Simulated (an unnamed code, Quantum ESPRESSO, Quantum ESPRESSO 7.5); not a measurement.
## Complex bands of CsBr, caesium chloride type, lattice constant set to 4.314 Å

Wanted: the complex band structure of CsBr, caesium chloride type, lattice constant set to 4.314 Å, as for a tunnel barrier.

Calculated with Quantum ESPRESSO 7.5; plane-wave DFT, LDA, GBRV ultrasoft pseudopotentials (cross-check by the unnamed code with PAW datasets).

The structure was built from a prototype and need not be the compound's stable phase.

**1. The starting structure**

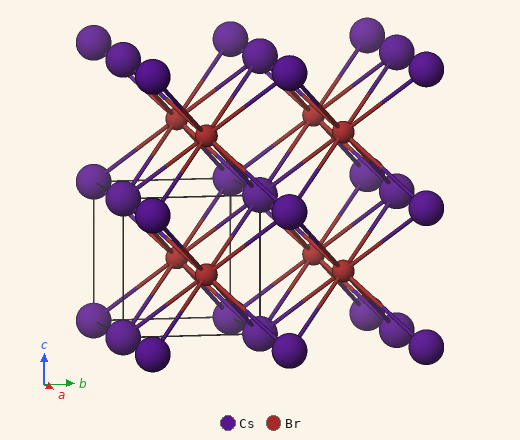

Start, viewed from the side, with the c axis up; caesium purple, bromine red. 2×2×2 cells are drawn. Some periodic images of atoms are drawn too.

**2. Self-consistent run**

pwcond needs a cell whose third axis lies along the current and stands perpendicular to the other two.

scf.in reads:

```
&control
  prefix = 'scf'
  outdir = './out'
  pseudo_dir = './pseudo'
  calculation = 'scf'
  tprnfor = .true.
/
&system
  ibrav = 0
  nat = 2
  ntyp = 2
  ecutwfc = 40
  ecutrho = 200
  occupations = 'fixed'
  nbnd = 12
/
&electrons
  conv_thr = 1e-09
  mixing_beta = 0.6
  electron_maxstep = 120
/
ATOMIC_SPECIES
  Cs  132.9055  cs_lda_v1.uspp.F.UPF
  Br  79.9040  br_lda_v1.4.uspp.F.UPF
CELL_PARAMETERS angstrom
  4.31400000000000 0.00000000000000 0.00000000000000
  0.00000000000000 4.31400000000000 0.00000000000000
  0.00000000000000 0.00000000000000 4.31400000000000
ATOMIC_POSITIONS crystal
  Cs  0.000000000000 0.000000000000 0.000000000000
  Br  0.500000000000 0.500000000000 0.500000000000
K_POINTS automatic
  6 6 6 0 0 0
```

On the command line:

```console
OMP_NUM_THREADS=1 mpirun -n 2 pw.x -nk 2 -in scf.in > scf.out
```

Log:

```text
Program PWSCF v.7.5 starts
[citation notice left out]

     Parallel version (MPI & OpenMP), running on       2 processor cores
     Number of MPI processes:                 2
     Threads/MPI process:                     1

     MPI processes distributed on     1 nodes
[...]
Current dimensions of program PWSCF are:
     Max number of different atomic species (ntypx) = 10
     Max number of k-points (npk) =  40000
     Max angular momentum in pseudopotentials (lmaxx) =  4
     Message from routine setup:
     using ibrav=0 with symmetry is DISCOURAGED, use correct ibrav instead

     K-points division:     npool     =       2
     Subspace diagonalization in iterative solution of the eigenvalue problem:
     a serial algorithm will be used

     G-vector sticks info
     --------------------
     sticks:   dense  smooth     PW     G-vecs:    dense   smooth      PW
     Sum        1049     853    261                25725    18613    3119

     Using Slab Decomposition

     bravais-lattice index     =            0
     lattice parameter (alat)  =       8.1523  a.u.
     unit-cell volume          =     541.7975 (a.u.)^3
     number of atoms/cell      =            2
     number of atomic types    =            2
     number of electrons       =        16.00
     number of Kohn-Sham states=           12
     kinetic-energy cutoff     =      40.0000  Ry
     charge density cutoff     =     200.0000  Ry
     scf convergence threshold =      1.0E-09
     mixing beta               =       0.6000
     number of iterations used =            8  plain     mixing
     Exchange-correlation=  SLA  PZ   NOGX NOGC
                           (   1   1   0   0   0   0   0)

     celldm(1)=   8.152279  celldm(2)=   0.000000  celldm(3)=   0.000000
     celldm(4)=   0.000000  celldm(5)=   0.000000  celldm(6)=   0.000000

     crystal axes: (cart. coord. in units of alat)
               a(1) = (   1.000000   0.000000   0.000000 )
               a(2) = (   0.000000   1.000000   0.000000 )
               a(3) = (   0.000000   0.000000   1.000000 )

     reciprocal axes: (cart. coord. in units 2 pi/alat)
               b(1) = (  1.000000  0.000000  0.000000 )
               b(2) = (  0.000000  1.000000  0.000000 )
               b(3) = (  0.000000  0.000000  1.000000 )

     PseudoPot. # 1 for Cs read from file:
     ./pseudo/cs_lda_v1.uspp.F.UPF
     Pseudo is Ultrasoft + core correction, Zval =  9.0
     Generated by new atomic code, or converted to UPF format
     Using radial grid of  905 points,  6 beta functions with:
                l(1) =   0
                l(2) =   0
                l(3) =   1
                l(4) =   1
                l(5) =   2
                l(6) =   2
     Q(r) pseudized with  6 coefficients,  rinner =    1.500   1.500   1.500
                                                       1.500   1.500

     PseudoPot. # 2 for Br read from file:
     ./pseudo/br_lda_v1.4.uspp.F.UPF
     Pseudo is Ultrasoft + core correction, Zval =  7.0
     Generated by new atomic code, or converted to UPF format
     Using radial grid of  879 points,  6 beta functions with:
                l(1) =   0
                l(2) =   0
                l(3) =   1
                l(4) =   1
                l(5) =   2
                l(6) =   2
     Q(r) pseudized with  8 coefficients,  rinner =    1.100   1.100   1.100
                                                       1.100   1.100

     atomic species   valence    mass     pseudopotential
     Cs                9.00   132.90550     Cs( 1.00)
     Br                7.00    79.90400     Br( 1.00)

     48 Sym. Ops., with inversion, found

   Cartesian axes

     site n.     atom                  positions (alat units)
         1        Cs     tau(   1) = (   0.0000000   0.0000000   0.0000000  )
         2        Br     tau(   2) = (   0.5000000   0.5000000   0.5000000  )

     number of k points=    20
                       cart. coord. in units 2pi/alat
        k(    1) = (   0.0000000   0.0000000   0.0000000), wk =   0.0092593
        k(    2) = (   0.0000000   0.0000000   0.1666667), wk =   0.0555556
        k(    3) = (   0.0000000   0.0000000   0.3333333), wk =   0.0555556
        k(    4) = (   0.0000000   0.0000000  -0.5000000), wk =   0.0277778
        k(    5) = (   0.0000000   0.1666667   0.1666667), wk =   0.1111111
        k(    6) = (   0.0000000   0.1666667   0.3333333), wk =   0.2222222
        k(    7) = (   0.0000000   0.1666667  -0.5000000), wk =   0.1111111
        k(    8) = (   0.0000000   0.3333333   0.3333333), wk =   0.1111111
        k(    9) = (   0.0000000   0.3333333  -0.5000000), wk =   0.1111111
        k(   10) = (   0.0000000  -0.5000000  -0.5000000), wk =   0.0277778
[...]
k(   20) = (  -0.5000000  -0.5000000  -0.5000000), wk =   0.0092593

     Dense  grid:    25725 G-vectors     FFT dimensions: (  40,  40,  40)

     Smooth grid:    18613 G-vectors     FFT dimensions: (  36,  36,  36)

     Estimated max dynamical RAM per process >      60.93 MB

     Estimated total dynamical RAM >     115.58 MB

     Initial potential from superposition of free atoms

     starting charge      15.9681, renormalised to      16.0000
     Starting wfcs are   17 randomized atomic wfcs

     total cpu time spent up to now is        1.4 secs

     per-process dynamical memory:    27.2 Mb

     Self-consistent Calculation

     iteration #  1     ecut=    40.00 Ry     beta= 0.60
     Davidson diagonalization with overlap
     ethr =  1.00E-02,  avg # of iterations =  3.4

     Threshold (ethr) on eigenvalues was too large:
     Diagonalizing with lowered threshold

     Davidson diagonalization with overlap
     ethr =  3.05E-04,  avg # of iterations =  2.8

     total cpu time spent up to now is        2.3 secs

     total energy              =    -109.83924544 Ry
     estimated scf accuracy    <       0.04700893 Ry

     iteration #  2     ecut=    40.00 Ry     beta= 0.60
[...]
total energy              =    -109.85262934 Ry
     estimated scf accuracy    <       0.00685328 Ry

     iteration #  3     ecut=    40.00 Ry     beta= 0.60
[...]
total energy              =    -109.85382013 Ry
     estimated scf accuracy    <       0.00032050 Ry

     iteration #  4     ecut=    40.00 Ry     beta= 0.60
[...]
total energy              =    -109.85383818 Ry
     estimated scf accuracy    <       0.00000536 Ry

     iteration #  5     ecut=    40.00 Ry     beta= 0.60
[...]
total energy              =    -109.85384104 Ry
     estimated scf accuracy    <       0.00000018 Ry

     iteration #  6     ecut=    40.00 Ry     beta= 0.60
[...]
total energy              =    -109.85384126 Ry
     estimated scf accuracy    <       0.00000003 Ry

     iteration #  7     ecut=    40.00 Ry     beta= 0.60
[...]
End of self-consistent calculation

          k = 0.0000 0.0000 0.0000 (  2325 PWs)   bands (ev):

   -17.1537  -9.7602  -3.6851  -3.6851  -3.6851   2.6434   2.6434   2.6434
     6.7063   7.3626   7.3626  11.6667

          k = 0.0000 0.0000 0.1667 (  2305 PWs)   bands (ev):

   -17.1412  -9.7626  -3.7938  -3.6595  -3.6595   2.2174   2.5949   2.5949
     7.3734   7.5370   7.9584  11.4820

          k = 0.0000 0.0000 0.3333 (  2316 PWs)   bands (ev):

   -17.1157  -9.7690  -3.9909  -3.6069  -3.6069   1.5653   2.4944   2.4944
     8.0028   8.7342   9.2906  11.3341

          k = 0.0000 0.0000-0.5000 (  2360 PWs)   bands (ev):

   -17.1029  -9.7731  -4.0806  -3.5800  -3.5800   1.2950   2.4423   2.4423
     8.3697   9.6215  10.0073  11.3698

          k = 0.0000 0.1667 0.1667 (  2309 PWs)   bands (ev):

   -17.1290  -9.7578  -3.8428  -3.7310  -3.6360   2.0768   2.4496   2.5711
     7.7866   7.8908   8.3302  11.1417

          k = 0.0000 0.1667 0.3333 (  2304 PWs)   bands (ev):

   -17.1045  -9.7493  -4.0319  -3.7644  -3.5882   1.6820   2.3590   2.5188
     8.2427   8.6469   9.5003  10.9452

[...]
highest occupied, lowest unoccupied level (ev):     2.6452    6.7063

!    total energy              =    -109.85384127 Ry
     estimated scf accuracy    <          2.7E-10 Ry

     The total energy is the sum of the following terms:
     one-electron contribution =      -5.17623111 Ry
     hartree contribution      =       9.01372670 Ry
     xc contribution           =     -56.05191684 Ry
     ewald contribution        =     -57.63942003 Ry

     convergence has been achieved in   7 iterations

     Forces acting on atoms (cartesian axes, Ry/au):

     atom    1 type  1   force =     0.00000000    0.00000000    0.00000000
     atom    2 type  2   force =     0.00000000    0.00000000    0.00000000

     Total force =     0.000000     Total SCF correction =     0.000000

[...]
=------------------------------------------------------------------------------=
   JOB DONE.
=------------------------------------------------------------------------------=
```

Run time: 6.1 s. Hardware: 2 MPI ranks of Intel Xeon Platinum 8488C (Sapphire Rapids), shared host; peak memory 0.15 GiB; 12 s of CPU time.

Numbers from this step:

* free energy: -1494.6377 eV
* valence top, on the run's zero: 2.645 eV
* conduction bottom, on the run's zero: 6.706 eV
* gap by band count: 4.061 eV

The program's own clock; routines nest. Time by routine:

| routine | wall time (s) | calls |
| --- | --- | --- |
| PWSCF | 5.42 | 1 |
| electrons | 3.85 | 1 |
| c_bands | 2.03 | 8 |
| cegterg | 1.67 | 80 |
| h_psi | 1.62 | 336 |
| vloc_psi | 1.43 | 336 |
| fftw | 1.42 | 6238 |
| init_run | 1.27 | 1 |
| sum_band | 1.18 | 8 |
| newd | 0.66 | 8 |
| hinit0 | 0.49 | 1 |
| wfcinit | 0.36 | 1 |
| potinit | 0.33 | 1 |
| fft | 0.33 | 51 |

The run needed 7 iterations to bring the estimated error under 1e-09 Ry.

[end of part 1 of 3]

[Logs are printed without paths, hosts, clocks, repeated set-up lines and the standing remarks that a program may print on its own settings, such as how far it seeks lower states.]

[Hosts, paths, dates, database ids (printed as entryN), source tags and the programs' standing remarks are cut or masked in the printed files.]

[Maps of the electrostatic potential energy from the unnamed code leave out the sawtooth potential of an applied field or a dipole correction, so their vacuum need not be flat; planar profiles and work functions include it.]
